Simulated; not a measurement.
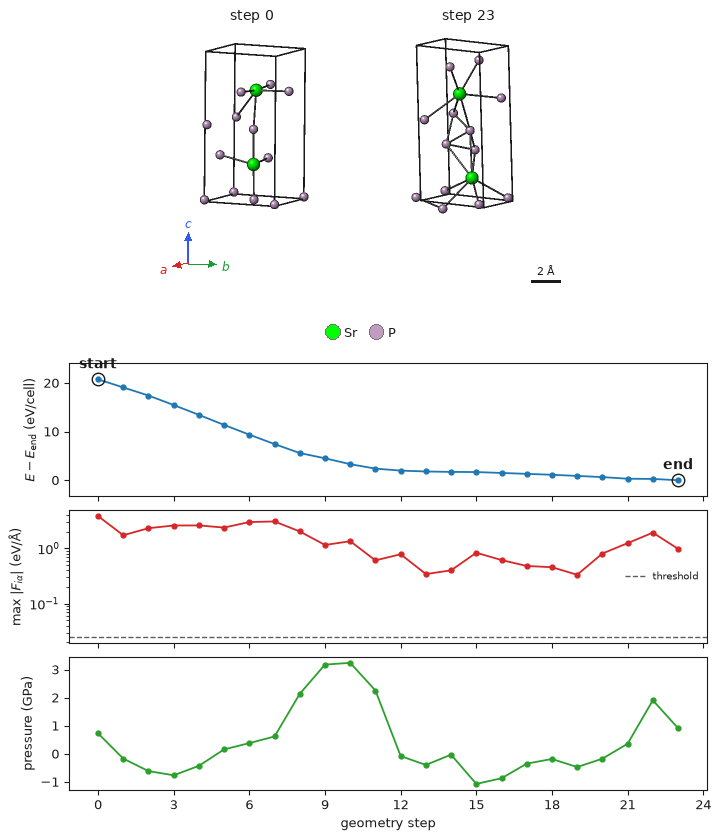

First and last geometry of a relaxation of crystalline SrP$_{4}$ (a generated structure, set up in P1) (coarse preliminary run), with the history of the run. The picture is a ball-and-stick view of the cell of the calculation, reduced to other axes, seen slightly off an axis. Lengths and directions refer to the drawn axes.

Computed with an electronic-structure code, DFT PBE, scalar-relativistic, plane waves, PAW. Settings: plane-wave cutoff 420 eV; k-point mesh 4 × 4 × 2; occupations gaussian; smearing width 0.2 eV; no spin polarisation; cell and atoms relaxed; force threshold 0.025 eV/Å; at most 60 steps.

Did the run converge, and what did it change?

The run was cut off at its time limit before the relaxation converged, so the last structure is only a point on the way. Over 23 geometry steps the energy falls by 20.748 eV per cell of the calculation. Largest force component: 3.9 eV/Å at the start, 0.98 eV/Å at the end. Pressure: 0.73 GPa at the start and 0.91 GPa at the end. The atom that moves furthest relative to the cell is a P atom (2.09 Å roughly along [2 −1 0]). Largest moves by element: P 2.09 Å, Sr 1.22 Å. The volume changes by −19.1 %, with a 5.248 → 4.701 Å (−10.4 %), b 5.446 → 4.807 Å (−11.7 %), c 10.759 → 11.117 Å (+3.3 %), α 91.0° → 95.9°, β 91.4° → 90.9°, γ 90.4° → 95.5°. Some distances before and after: P–Sr 5.916 → 3.085 Å, P–Sr 5.961 → 3.248 Å, P–Sr 6.110 → 3.856 Å, P–Sr 5.817 → 3.582 Å. New bonds form, among them: P–P (3.49 → 2.08 Å), P–P (3.63 → 2.32 Å), P–P (3.68 → 2.17 Å), P–P (3.74 → 2.07 Å). Among the angles between lasting bonds that change: P–Sr–P 89.7° → 168.4°, Sr–P–Sr 171.7° → 93.8°, P–Sr–P 171.7° → 93.8°. The space group stays P1 (No. 1). The run took 7.3 min on 1 thread of AMD EPYC 7B13 (Zen 3), with other jobs on the host, peak memory 0.59 GiB.

```tsv
step	E − E(0), meV/atom	largest force component, eV/Å	pressure, GPa	volume, Å³/atom
0	0.00	3.8538	0.73	30.730
1	-166.98	1.7326	-0.17	30.487
2	-333.26	2.3234	-0.61	30.179
3	-528.51	2.5988	-0.76	29.853
4	-730.89	2.6078	-0.43	29.637
5	-938.07	2.3839	0.16	29.423
6	-1137.74	2.9994	0.38	29.299
7	-1331.34	3.0760	0.62	29.252
8	-1516.22	2.0271	2.14	29.230
9	-1623.51	1.1565	3.18	29.446
10	-1744.95	1.3511	3.24	30.206
11	-1836.09	0.6091	2.25	31.107
12	-1876.90	0.7860	-0.08	32.931
13	-1894.97	0.3448	-0.40	32.562
14	-1903.43	0.4021	-0.03	31.930
15	-1906.59	0.8372	-1.07	31.212
16	-1925.11	0.6169	-0.87	30.218
17	-1943.77	0.4824	-0.35	29.214
18	-1962.76	0.4583	-0.18	28.217
19	-1986.27	0.3346	-0.47	27.384
20	-2010.28	0.8097	-0.17	26.114
21	-2043.93	1.2467	0.36	24.973
22	-2048.17	1.9309	1.91	24.443
23	-2074.75	0.9850	0.91	24.862
```
